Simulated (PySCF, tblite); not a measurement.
**C₆H₉PSe: geometry, infrared bands and NMR shifts**

Wanted: the infrared bands and NMR shifts of C₆H₉PSe (`CC1=C[P@H](=[Se])C(C)=C1`), by calculation.

Computed with tblite 0.8.0 and PySCF 2.14.0, with density-fitted response routines of our own, on a single molecule in the gas phase. Atoms are numbered from 0 throughout.

## 1. The starting structure

17 atoms, charge 0, multiplicity 1; geometry from: force field or distance geometry start.

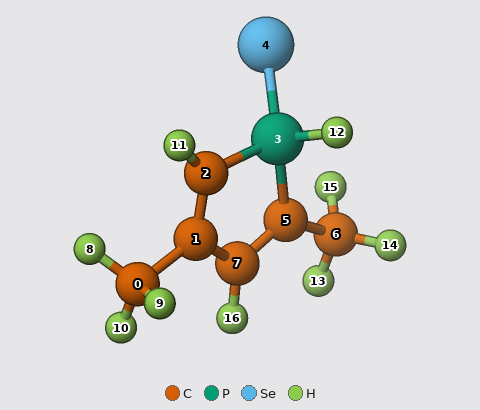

The starting geometry (carbon orange, phosphorus teal, selenium blue, hydrogen green), atoms numbered.

## 2. Optimising the geometry with GFN2-xTB

What the job is given:

```
{"job": {"kind": "relax", "xc": "GFN2-xTB", "basis": "xTB"}, "charge": 0, "multiplicity": 1}
C      2.606600    -0.490600    -0.319900
C      1.177200     0.028200    -0.110500
C      0.991000     1.286700     0.192500
P     -0.797500     1.484000     0.355700
Se    -1.477100     2.434500     1.908500
C     -1.131800    -0.251300     0.012100
C     -2.452700    -0.917800    -0.033900
C      0.049200    -0.800000    -0.189800
H      3.233900    -0.053700     0.500400
H      2.903100    -0.190300    -1.317900
H      2.633500    -1.587400    -0.168700
H      1.726600     2.058500     0.301400
H     -1.196600     2.259100    -0.753500
H     -2.370000    -2.034300     0.064600
H     -3.029700    -0.727300    -0.935300
H     -2.975000    -0.596900     0.915600
H      0.102400    -1.889100    -0.431200
```

Launch:

```sh
$ OMP_NUM_THREADS=1 python probes_run.py task.json out
```

This one command runs all jobs of the session in turn.

Standard output:

```text
step      E/eV     max force
  0    -628.39742    4.921
  1    -628.90117    1.619
  2    -629.00654    1.139
  3    -629.08998    0.525
  4    -629.13383    0.453
  5    -629.15364    0.286
  6    -629.16315    0.210
  7    -629.17086    0.232
  8    -629.17860    0.244
  9    -629.18509    0.211
 10    -629.18905    0.149
 11    -629.19203    0.135
 12    -629.19543    0.145
 13    -629.19869    0.132
 14    -629.20132    0.124
 15    -629.20331    0.121
 16    -629.20500    0.104
 17    -629.20659    0.090
 18    -629.20812    0.080
 19    -629.20947    0.087
 20    -629.21052    0.066
 21    -629.21134    0.077
 22    -629.21209    0.077
 23    -629.21271    0.056
 24    -629.21316    0.044
 25    -629.21348    0.042
 26    -629.21379    0.041
 27    -629.21413    0.058
 28    -629.21448    0.049
 29    -629.21479    0.041
 30    -629.21510    0.038
 31    -629.21546    0.059
 32    -629.21583    0.066
 33    -629.21615    0.042
 34    -629.21643    0.048
 35    -629.21672    0.046
 36    -629.21705    0.050
 37    -629.21735    0.040
 38    -629.21758    0.043
 39    -629.21779    0.042
 40    -629.21802    0.040
 41    -629.21828    0.037
 42    -629.21851    0.040
 43    -629.21869    0.043
 44    -629.21888    0.040
 45    -629.21909    0.042
 46    -629.21933    0.042
 47    -629.21957    0.039
 48    -629.21987    0.057
 49    -629.22038    0.098
 50    -629.22129    0.132
 51    -629.22255    0.126
 52    -629.22388    0.099
 53    -629.22454    0.159
 54    -629.22543    0.170
 55    -629.22667    0.093
 56    -629.22805    0.088
 57    -629.22970    0.132
 58    -629.23107    0.086
 59    -629.23216    0.125
 60    -629.23293    0.061
 61    -629.23368    0.062
 62    -629.23511    0.164
 63    -629.23620    0.062
 64    -629.23697    0.057
 65    -629.23844    0.069
 66    -629.23930    0.057
 67    -629.24032    0.058
 68    -629.24051    0.073
 69    -629.24096    0.042
 70    -629.24121    0.038
 71    -629.24186    0.055
 72    -629.24206    0.046
 73    -629.24235    0.038
 74    -629.24262    0.045
 75    -629.24292    0.051
 76    -629.24315    0.051
 77    -629.24328    0.047
 78    -629.24349    0.039
 79    -629.24368    0.033
 80    -629.24399    0.029
 81    -629.24416    0.030
 82    -629.24446    0.033
 83    -629.24469    0.030
 84    -629.24483    0.023
 85    -629.24490    0.020
 86    -629.24497    0.022
 87    -629.24502    0.022
 88    -629.24506    0.015
 89    -629.24508    0.014
 90    -629.24510    0.014
 91    -629.24511    0.014
 92    -629.24514    0.016
 93    -629.24518    0.021
 94    -629.24522    0.020
 95    -629.24527    0.017
 96    -629.24532    0.019
 97    -629.24537    0.018
 98    -629.24541    0.012
 99    -629.24544    0.012
100    -629.24545    0.013
101    -629.24547    0.012
102    -629.24548    0.009
```

Step by step: (not every step is listed)

```tsv
step	energy from step 0 (eV)	largest force (eV/Å)
0	0.0000	4.9208
1	-0.5037	1.6186
2	-0.6091	1.1390
3	-0.6926	0.5247
4	-0.7364	0.4534
5	-0.7562	0.2856
6	-0.7657	0.2097
7	-0.7734	0.2316
8	-0.7812	0.2440
16	-0.8076	0.1036
24	-0.8157	0.0440
32	-0.8184	0.0656
40	-0.8206	0.0397
48	-0.8225	0.0569
56	-0.8306	0.0876
64	-0.8396	0.0572
72	-0.8446	0.0459
80	-0.8466	0.0285
88	-0.8476	0.0151
96	-0.8479	0.0194
97	-0.8479	0.0177
98	-0.8480	0.0123
99	-0.8480	0.0117
100	-0.8480	0.0127
101	-0.8480	0.0121
102	-0.8481	0.0089
```

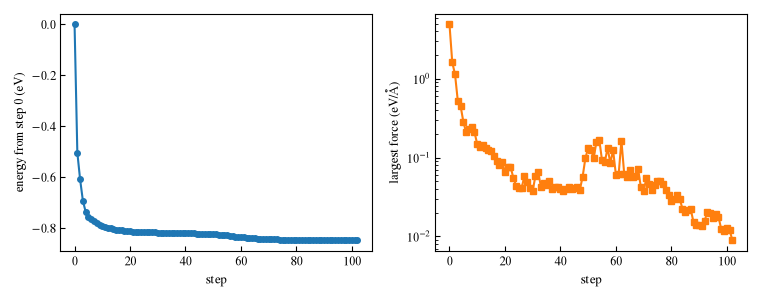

Energy and largest force along the relaxation.

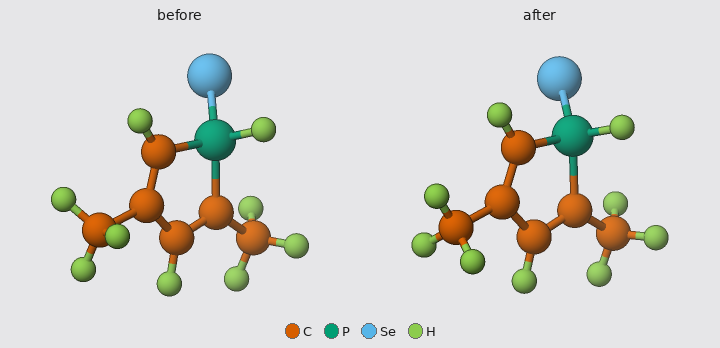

Before and after, at one scale.

Distances of close pairs at the start and the end, largest changes first:

```tsv
bond	before (Å)	after (Å)	change (Å)
P3–Se4	1.943	2.081	+0.138
C1–C7	1.402	1.459	+0.057
C0–C1	1.535	1.489	-0.046
C6–H15	1.130	1.091	-0.039
C1–C2	1.308	1.347	+0.039
C7–H16	1.117	1.080	-0.037
C6–H13	1.124	1.088	-0.036
C0–H8	1.121	1.087	-0.035
```

The end geometry stands in the next job.

## 3. Harmonic vibrations with GFN2-xTB

What the job is given:

```
{"job": {"kind": "ir", "xc": "GFN2-xTB", "basis": "xTB"}, "charge": 0, "multiplicity": 1}
C      2.619291    -0.509710    -0.292018
C      1.248682     0.041062    -0.106487
C      0.952438     1.322384     0.182550
P     -0.823954     1.493238     0.411284
Se    -1.578535     2.131332     2.242947
C     -1.107330    -0.248948    -0.046121
C     -2.462635    -0.855504    -0.077646
C      0.086417    -0.831903    -0.233076
H      3.372116     0.264134    -0.169827
H      2.715627    -0.947311    -1.285247
H      2.801318    -1.298926     0.436716
H      1.663062     2.114463     0.344227
H     -1.268709     2.215409    -0.702689
H     -2.407807    -1.941512    -0.039265
H     -2.990422    -0.564658    -0.987307
H     -3.042612    -0.492095     0.771689
H      0.216055    -1.879425    -0.459640
```

Standard output:

```text
mode    cm-1     km/mol
  1      63.1      2.09
  2      90.4      1.85
  3     100.9      0.72
  4     115.4      0.70
  5     177.4      1.55
  6     228.0      0.08
  7     245.2      1.34
  8     338.8      3.34
  9     369.7      2.54
 10     433.5     11.87
 11     515.8      0.07
 12     532.5     13.20
 13     544.6     11.04
 14     656.1      8.61
 15     701.4      5.99
 16     732.3     11.25
 17     794.5    196.57
 18     822.9     73.77
 19     856.5     60.10
 20     944.1      2.42
 21     996.8     15.37
 22    1011.9      0.40
 23    1014.7      6.48
 24    1021.2      1.11
 25    1100.1      3.83
 26    1143.7      2.71
 27    1212.4      7.99
 28    1316.1     20.32
 29    1393.8     20.04
 30    1394.4      7.45
 31    1456.4      8.01
 32    1462.9      6.70
 33    1465.5      6.90
 34    1466.9     17.21
 35    1572.6     17.19
 36    1640.6     40.96
 37    2172.2    259.94
 38    2985.0     10.57
 39    3002.2      5.64
 40    3006.3     11.90
 41    3018.8     10.35
 42    3031.0     17.36
 43    3054.4     15.82
 44    3084.9     29.06
 45    3105.0      3.43
```

Which atoms move in the most intense modes:

```tsv
cm⁻¹	km/mol	atoms
794	196.6	H12 60 %, C2 14 %, H11 12 %
823	73.8	C2 43 %, P3 22 %, H11 22 %
856	60.1	H16 68 %, C7 20 %
1316	20.3	C1 50 %, C7 19 %
1394	20.0	H15 26 %, H14 25 %, H13 19 %, C6 18 %
1641	41.0	C5 35 %, C7 30 %, C1 19 %, C2 10 %
2172	259.9	H12 97 %
3085	29.1	H16 92 %
```

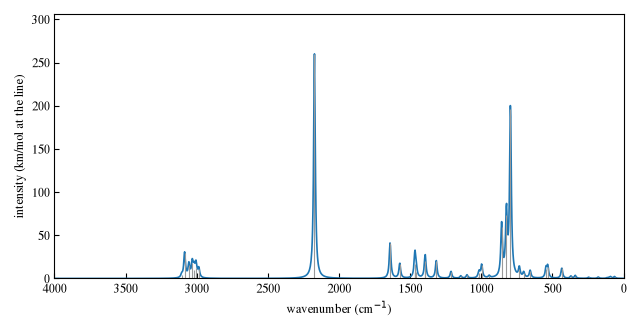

The infrared spectrum from these modes, unscaled. Lines are broadened to a width of 14 cm⁻¹ (Lorentzian).

## 4. Shielding tensors: PBE0/pcSseg-1

Settings changed since step 3:

```diff
@@ -1,2 +1,2 @@
-{"job": {"kind": "ir", "xc": "GFN2-xTB", "basis": "xTB"}, "charge": 0, "multiplicity": 1}
+{"job": {"kind": "nmr", "xc": "PBE0", "basis": "pcSseg-1"}, "charge": 0, "multiplicity": 1}
 C      2.619291    -0.509710    -0.292018
```

Method: GIAO PBE0/pcSseg-1 NMR shielding, non-relativistic, gas phase.

Standard output:

```text
coarse grid: 67072 points
cycle   1  E = -2975.8921817031  dE =  2.861e-01  |g| = 7.455e-01  |ddm| = 4.159e+00
cycle   2  E = -2975.8818647551  dE =  1.032e-02  |g| = 5.366e-01  |ddm| = 1.570e+00
cycle   3  E = -2975.9414233019  dE = -5.956e-02  |g| = 2.391e-01  |ddm| = 1.210e+00
cycle   4  E = -2975.9564896221  dE = -1.507e-02  |g| = 6.445e-02  |ddm| = 4.399e-01
cycle   5  E = -2975.9572778829  dE = -7.883e-04  |g| = 2.454e-02  |ddm| = 9.463e-02
cycle   6  E = -2975.9574200889  dE = -1.422e-04  |g| = 5.178e-03  |ddm| = 2.343e-02
cycle   7  E = -2975.9574265938  dE = -6.505e-06  |g| = 1.786e-03  |ddm| = 1.164e-02
final grid: 140600 points
cycle   8  E = -2975.9574354459  dE =  1.572e-06  |g| = 2.985e-03  |ddm| = 8.975e-03
cycle   9  E = -2975.9574306218  dE =  4.824e-06  |g| = 5.148e-03  |ddm| = 1.399e-02
cycle  10  E = -2975.9574381256  dE = -7.504e-06  |g| = 3.419e-04  |ddm| = 8.236e-03
cycle  11  E = -2975.9574381553  dE = -2.962e-08  |g| = 9.283e-05  |ddm| = 5.144e-04
cycle  12  E = -2975.9574381571  dE = -1.875e-09  |g| = 1.490e-05  |ddm| = 1.128e-04
cycle  13  E = -2975.9574381572  dE = -7.185e-11  |g| = 2.558e-06  |ddm| = 3.052e-05
converged SCF energy = -2975.9574381572

GIAO shielding tensors (ppm)
atom      isotropic    diamagn.    paramagn.     s11        s22        s33       span
  0 C      164.738     244.638     -79.900    152.641    154.572    187.003     34.362
  1 C       25.908     263.888    -237.980    -86.581     22.062    142.243    228.824
  2 C       57.814     262.848    -205.034    -30.316     70.957    132.801    163.116
  3 P      304.305     965.146    -660.841    167.105    313.888    431.922    264.817
  4 Se    2336.584    2999.922    -663.338   2105.876   2405.861   2498.014    392.138
  5 C       30.189     271.533    -241.344    -63.978     14.212    140.333    204.312
  6 C      171.087     244.209     -73.122    155.298    171.776    186.186     30.888
  7 C       43.889     254.080    -210.191    -55.352     61.988    125.031    180.383
  8 H       29.486      28.430       1.056     24.780     28.951     34.728      9.948
  9 H       29.590      28.169       1.421     25.512     27.613     35.646     10.133
 10 H       29.516      28.238       1.279     25.785     27.569     35.195      9.410
 11 H       25.798      33.350      -7.552     23.776     25.453     28.165      4.390
 12 H       24.211      27.765      -3.554     19.423     19.742     33.470     14.046
 13 H       29.578      29.118       0.460     24.794     28.079     35.861     11.067
 14 H       29.807      27.732       2.076     25.490     26.990     36.941     11.451
 15 H       28.896      27.990       0.906     23.114     30.550     33.025      9.911
 16 H       25.229      35.138      -9.909     23.124     23.493     29.070      5.946
```

Run time: 41 s. Hardware: 1 thread of Arm Neoverse V2, shared host; peak memory 0.94 GiB.

The references, computed at this level on geometries of the same kind, shield at (ppm): 1H TMS 31.72, 13C TMS 186.9, 31P H3PO4 318.4, 77Se Me2Se 1758. Their shielding less the atom's gives the shift. The references are single molecules in the gas phase, so shifts against H2O, NH3, PH3, H3PO4 or CFCl3 are not on the usual liquid scales and can be off by tens of ppm. Atoms listed in one row are averaged.

```tsv
atoms	environment	σ (ppm)	δ (ppm)
C1	fully substituted alkene carbon	25.9	161.0
C5	fully substituted alkene carbon	30.2	156.7
C7	alkene CH	43.9	143.0
C2	alkene CH	57.8	129.1
C0	allylic methyl carbon	164.7	22.2
C6	allylic methyl carbon	171.1	15.8
H12	hydrogen on a phosphorus bonded to 2 C, Se, in a 5-membered ring	24.21	7.51
H16	hydrogen on an alkene CH	25.23	6.49
H11	hydrogen on an alkene CH	25.80	5.92
H13, H14, H15	hydrogen on an allylic methyl carbon	29.43	2.29
H8, H9, H10	hydrogen on an allylic methyl carbon	29.53	2.19
P3	phosphorus bonded to 2 C, Se, H, in a 5-membered ring	304.3	14.1
Se4	selenium bonded to P	2337	-578
```

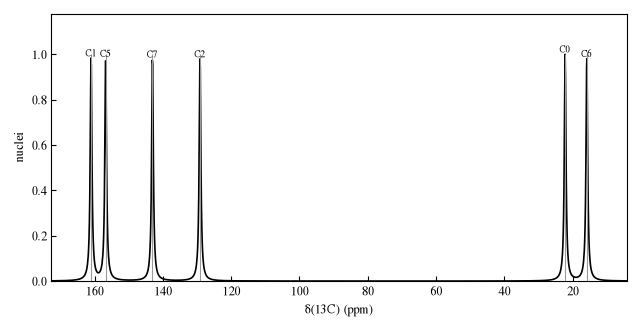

13C lines at the computed shifts, without couplings. Lines are broadened to a width of 0.58 ppm (Lorentzian).

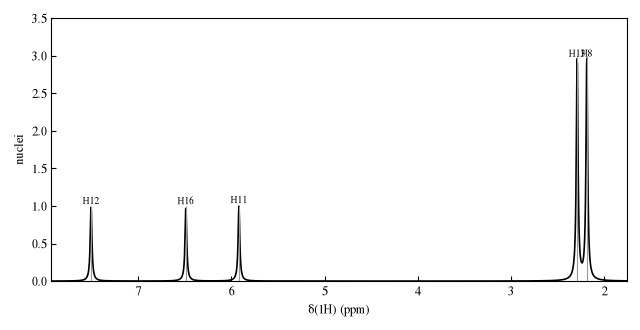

1H lines at the computed shifts, without couplings. Lines are broadened to a width of 0.02 ppm (Lorentzian).

The run also stored atomic charges by several schemes (e):

```tsv
atoms	Mulliken	IAO	Hirshfeld	ESP fit
C0	-0.11	-0.43	-0.11	-0.66
C1	-0.27	0.05	0.02	0.31
C2	-0.33	-0.43	-0.12	-0.34
P3	0.67	0.88	0.28	-0.10
Se4	-0.42	-0.53	-0.30	-0.25
C5	-0.56	-0.19	-0.03	0.15
C6	-0.12	-0.43	-0.12	-0.41
C7	0.07	-0.17	-0.05	-0.27
```

Hirshfeld charges:

C0 -0.11; C1 0.02; C2 -0.12; P3 0.28; Se4 -0.30; C5 -0.03; C6 -0.12; C7 -0.05; H8 0.05; H9 0.05; H10 0.05; H11 0.05; H12 0.01; H13 0.05; H14 0.05; H15 0.04; H16 0.06

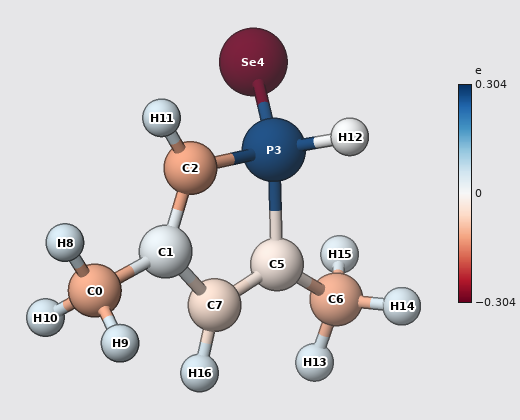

Hirshfeld charges, as colours on the atoms.

Mayer bond orders: C0–C1 1.07, C1–C2 1.76, C2–P3 0.90, P3–Se4 1.61, P3–C5 0.85, C5–C6 1.08, C5–C7 1.75, C7–C1 1.04.

Ring of atoms C1, C2, P3, C5, C7: NICS(0) -0.7, NICS(1) -3.5, NICS(1)zz -1.2 ppm (means of both faces).

## 5. Results

| quantity | value |
| --- | --- |
| strongest single infrared mode (GFN2-xTB) | 2172 cm⁻¹, 260 km/mol |
| zero-point energy (GFN2-xTB) | 80.6 kcal/mol |
| 13C shifts against TMS (PBE0/pcSseg-1) | 161.0, 156.7, 143.0, 129.1, 22.2, 15.8 ppm |
| 1H shifts against TMS (PBE0/pcSseg-1, means over atoms taken as alike) | 7.51, 6.49, 5.92, 2.29, 2.19 ppm |
| 31P shifts against H3PO4 (PBE0/pcSseg-1) | 14.1 ppm |
| 77Se shifts against Me2Se (PBE0/pcSseg-1) | -578 ppm |

What this shows: Relaxing lowered the energy by 0.848 eV in 102 steps; the close pair that moved most is P3–Se4, from 1.943 to 2.081 Å. All 45 modes are real, so the xTB geometry is a minimum. The strongest single mode, at 2172 cm⁻¹, moves mainly H12. GFN2-xTB is a fitted tight-binding method: band positions and strengths are rough. Its intensities can rank the bands wrongly. At PBE0/pcSseg-1: The widest tensor belongs to Se4: span 392 ppm, with a paramagnetic part of -663 ppm. Spin-orbit coupling is left out, which matters for shieldings and couplings at and beside the heavy atoms.
